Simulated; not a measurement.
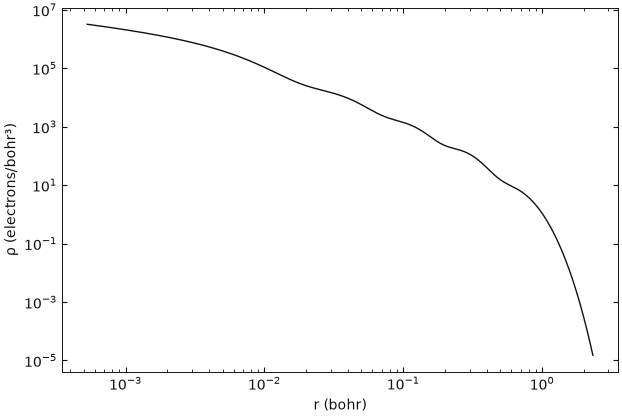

The americium ion Am¹⁷⁺; electrons: [Xe] 4f14 5d10. All numbers are computed, not measured: scalar-relativistic Kohn-Sham, LDA (Slater exchange, VWN5 correlation), spin-polarised, spherical densities, finite nucleus (the in-house radial solver).

The plot shows the electron density ρ(r) on a logarithmic scale.

Q: Describe it and give its main numbers.

Answer: The density falls from 3.2×10⁶ electrons/bohr³ at the inner end (r = 0.00053 bohr) to 0.001 at r = 1.86 bohr, a common measure of the size of an atom or ion. The steps in the slope mark the shells; the radial density has its minima at 0.016, 0.071 and 0.20 bohr.

The run behind this took 11 s of wall time on one thread (processor not recorded).
